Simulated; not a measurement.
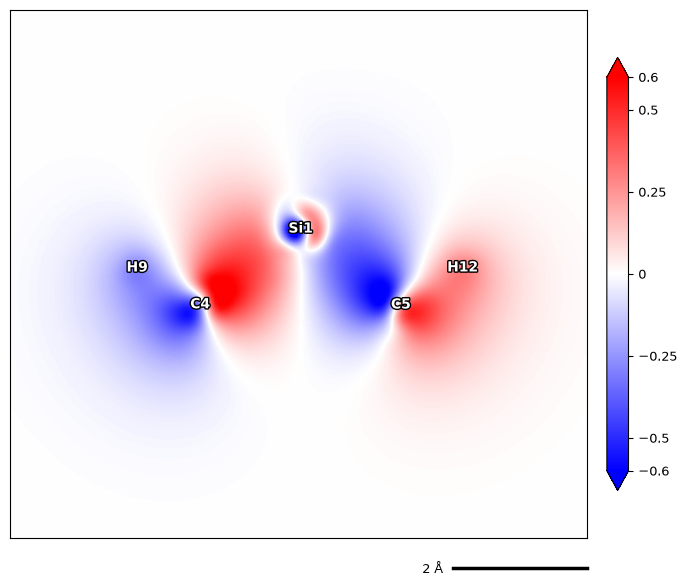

Figure. C2H8OSi. The HOMO−1 on the plane of atoms C4, Si1 and C5 (values in Å⁻³ᐟ²; the overall sign is arbitrary).

A transition-state structure; geometry: PBE0-D4/def2-TZVP.

The calculation used RKS PBE0-D4/def2-TZVPP.

```yaml
atoms:
  - { symbol: Si, position_ang: [-0.7015, 0.1926, 0.2683] }
  - { symbol: O, position_ang: [-0.9428, -1.6655, -0.1872] }
  - { symbol: H, position_ang: [-1.8019, -1.0319, 0.4324] }
  - { symbol: C, position_ang: [0.8971, 0.1458, 1.2631] }
  - { symbol: C, position_ang: [-0.2407, 0.9229, -1.3980] }
  - { symbol: H, position_ang: [-0.4948, -2.2501, 0.4390] }
  - { symbol: H, position_ang: [1.2232, 1.1648, 1.4941] }
  - { symbol: H, position_ang: [1.6961, -0.3330, 0.6848] }
  - { symbol: H, position_ang: [0.7815, -0.3801, 2.2134] }
  - { symbol: H, position_ang: [0.0310, 1.9770, -1.2853] }
  - { symbol: H, position_ang: [0.6208, 0.3928, -1.8176] }
  - { symbol: H, position_ang: [-1.0678, 0.8646, -2.1070] }
```

**Describe this orbital and give its energy.**

By Hirshfeld shares it lies mainly on C4 (about 30 %), C5 (about 25 %) and Si1 (about 25 %). Its energy is −8.57 eV.

Run time: the PBE0-D4/def2-TZVPP run behind this (12 atoms in its input) took 2.6 s of wall time on 4 threads of Arm Neoverse V1. The command was `dft run in.yaml --threads 4 --pin off --events-out ev --progress --plain --max-ram 9574MiB`. The host was shared, and the program was a development build.
